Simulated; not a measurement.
**Nb5Ag3: one candidate of a structure search**

The task: take a trial cell of Nb5Ag3 to zero force and stress.

Computed with an electronic-structure code (DFT PBE, scalar-relativistic, plane waves, PAW, unless a step's input says otherwise).

1 further run of the same task is left out (it didn't finish). Runs told in other sessions of the task aren't counted.

## 1. Starting point

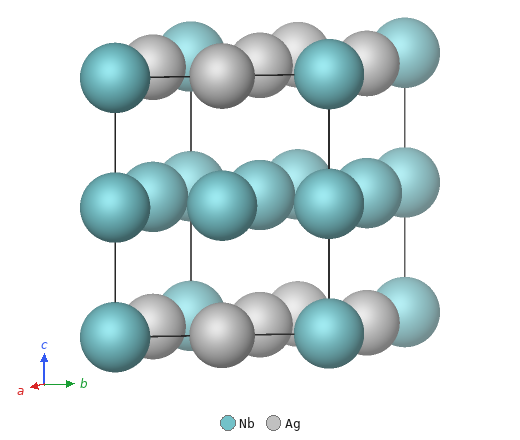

The starting structure, seen slightly off an axis (niobium teal, silver light grey). Atoms on the faces are drawn again on the opposite ones.

Structure file:

```cif
data_structure
_symmetry_space_group_name_H-M 'P6/mmm'
_symmetry_Int_Tables_number 191
_cell_length_a 5.1905
_cell_length_b 5.1905
_cell_length_c 6.2389
_cell_angle_alpha 90.000
_cell_angle_beta 90.000
_cell_angle_gamma 120.000
_cell_volume 145.56
loop_
_atom_site_label
_atom_site_type_symbol
_atom_site_symmetry_multiplicity
_atom_site_Wyckoff_symbol
_atom_site_fract_x
_atom_site_fract_y
_atom_site_fract_z
_atom_site_occupancy
Nb1 Nb 3 g 0.50000 0.00000 0.50000 1
Nb2 Nb 1 b 0.00000 0.00000 0.50000 1
Nb3 Nb 1 a 0.00000 0.00000 0.00000 1
Ag1 Ag 3 f 0.50000 0.00000 0.00000 1
```

The cell is invented: random cell by space group and Wyckoff sites (P6/mmm, No. 191). Its size is a rough estimate.

## 2. Probe: one point on a coarse mesh

Contents of input.yaml:

```yaml
crystal:
  lattice:
    - [5.19048631, 0.0, 0.0]
    - [-2.59524315, 4.495093, 0.0]
    - [0.0, 0.0, 6.23891543]
  atoms:
    - { symbol: Nb, position: [0.5, 0.0, 0.5] }
    - { symbol: Nb, position: [0.0, 0.5, 0.5] }
    - { symbol: Nb, position: [0.5, 0.5, 0.5] }
    - { symbol: Nb, position: [0.0, 0.0, 0.5] }
    - { symbol: Nb, position: [0.0, 0.0, 0.0] }
    - { symbol: Ag, position: [0.5, 0.0, 0.0] }
    - { symbol: Ag, position: [0.0, 0.5, 0.0] }
    - { symbol: Ag, position: [0.5, 0.5, 0.0] }
basis:
  ecutwfc: 420
kpoints:
  mp_grid: { grid: [6, 6, 4] }
hamiltonian:
  xc: pbe
scf:
  occupations: { method: gaussian, width: 0.1 }
  lower_state_search: "off"
output:
  forces: true
  stress: true
  eigenvalues: true
```

On the command line:

```
$ dft run input.yaml --threads 1 --pin off --max-ram 2560MiB --backend cpu --events-out ev --progress --plain --runs-dir out
```

Output, cut to the lines that bear on the results:

```text
Warning: RAYON_NUM_THREADS=1 ignored (pool sized by the plan → 1); use --threads N
[...]
Pseudopotentials: kind: paw
Pseudopotential: Nb, paw, valence charge 13, recommended cutoff 420 eV (normal), Nb.paw
Pseudopotential: Ag, paw, valence charge 19, recommended cutoff 420 eV (normal), Ag.paw
Functional definition: PBE
[...]
Crystal: 8 atoms, lattice volume = 145.565 Å³
Basis set: ecut = 420 eV, 2847 PW (Γ), exchange–correlation on 72×72×90 points (8 copies of the dense FFT grid, shifted against one another)
Bands: 74, of which v1, the nominal top of the filled ones, is band 61 counted from 1 (60 counted from 0)
Symmetry: 24 space group operations
Space group: P6/mmm (ITA 191), of the structure as read, at distance tolerance 5.3e-5 Å
[...]
Entropy (-TS):   -0.041183 eV (-5.148 meV/atom)
Fermi energy:    17.637824 eV
[...]
--- Forces (eV/Å), atoms counted from 1 ---
  atom   1  Nb    -0.00000000     0.00000000     0.00000000
  atom   2  Nb     0.00000000     0.00000000     0.00000000
  atom   3  Nb    -0.00000000     0.00000000     0.00000000
  atom   4  Nb     0.00000000     0.00000000     0.00000000
  atom   5  Nb     0.00000000    -0.00000000     0.00000000
  atom   6  Ag     0.00000000     0.00000000     0.00000000
  atom   7  Ag    -0.00000000     0.00000000     0.00000000
  atom   8  Ag    -0.00000000     0.00000000     0.00000000
[...]
--- Stress (GPa, compression-positive) ---
       35.804515       0.000000       0.000000
        0.000000      35.804515       0.000000
        0.000000       0.000000     -12.562681
  P = ⅓ Tr σ = 19.6821 GPa (196.821 kbar)
--- Band table (eV; the first three rows and the last of 21) ---
[...]
```

Wall time 9.2 s (1 thread of Intel Xeon at 2.80GHz (Skylake/Cascade Lake), shared host); peak memory 0.56 GiB.

Read-out: pressure 19.7 GPa, largest force 0.00 eV/Å, gap on this mesh none (metal). A cheap, loose relaxation comes first.

(Part 1 of 3 ends here.)
